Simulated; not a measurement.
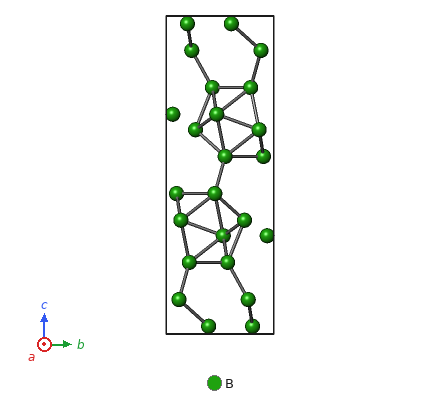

The structure, seen along [100]; the drawing may span several cells.

Given this structure, the end point of a relaxation with the program, DFT LDA, scalar-relativistic, plane waves, PAW, written in its standard cell:

```
CELL_PARAMETERS angstrom
4.84035 0.00000 0.00000
-2.42018 4.19187 0.00000
0.00000 0.00000 12.39511
ATOMIC_POSITIONS crystal
B 0.11874 0.88126 0.89175
B 0.11874 0.23748 0.89175
B 0.76252 0.88126 0.89175
B 0.21459 0.78541 0.77491
B 0.21459 0.42918 0.77491
B 0.57082 0.78541 0.77491
B 0.53050 0.46950 0.69101
B 0.53050 0.06100 0.69101
B 0.93900 0.46950 0.69101
B 0.80283 0.19717 0.97566
B 0.80283 0.60566 0.97566
B 0.39434 0.19717 0.97566
B 0.78541 0.21459 0.22509
B 0.78541 0.57082 0.22509
B 0.42918 0.21459 0.22509
B 0.88126 0.11874 0.10825
B 0.88126 0.76252 0.10825
B 0.23748 0.11874 0.10825
B 0.19717 0.80283 0.02434
B 0.19717 0.39434 0.02434
B 0.60566 0.80283 0.02434
B 0.46950 0.53050 0.30899
B 0.46950 0.93900 0.30899
B 0.06100 0.53050 0.30899
B 0.45207 0.54793 0.55842
B 0.45207 0.90415 0.55842
B 0.09585 0.54793 0.55842
B 0.54793 0.45207 0.44158
B 0.54793 0.09585 0.44158
B 0.90415 0.45207 0.44158
B 0.86384 0.13616 0.35768
B 0.86384 0.72767 0.35768
B 0.27233 0.13616 0.35768
B 0.13616 0.86384 0.64232
B 0.13616 0.27233 0.64232
B 0.72767 0.86384 0.64232
```

What does the kinematic electron diffraction pattern along [100] look like at 200 kV (B = 0.5 Å²)?

Answer. The spots form an oblique net whose two shortest vectors correspond to d = 4.13 Å and 3.97 Å, 71.3° apart. They are 0 0 3 and 0 -1 1. The pattern has symmetry 2. The lattice centring (R) removes all reflections that break −h + k + l = 3n; reflections such as 0 0 6 are allowed by the space group alone, but for these atoms absent or too weak to see.

Strongest reflections with d > 1.22 Å, one of each family (|F|² from tabulated Gaussian fits of the electron scattering factors, times a small damping for the curvature of the Ewald sphere):

```json
{"hkl": "0 2 1", "d (Å)": "2.067", "I (strongest = 100)": "100"}
{"hkl": "0 1 -4", "d (Å)": "2.492", "I (strongest = 100)": "92"}
{"hkl": "0 0 3", "d (Å)": "4.132", "I (strongest = 100)": "84"}
{"hkl": "0 1 -1", "d (Å)": "3.971", "I (strongest = 100)": "55"}
{"hkl": "0 2 -8", "d (Å)": "1.246", "I (strongest = 100)": "47"}
{"hkl": "0 0 9", "d (Å)": "1.377", "I (strongest = 100)": "43"}
```

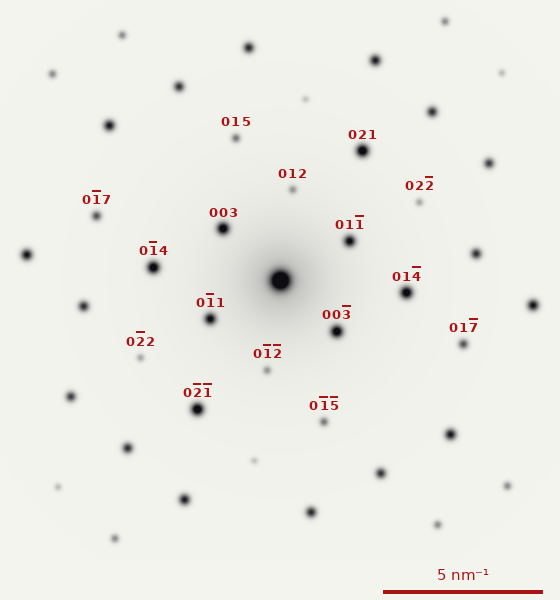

Calculated pattern, seen from the source side with [100] pointing towards the source.

Timing: the LDA cell relaxation behind this (12 atoms in its input) needed 17 s of wall time on 4 threads (processor not recorded). The program was a development build.
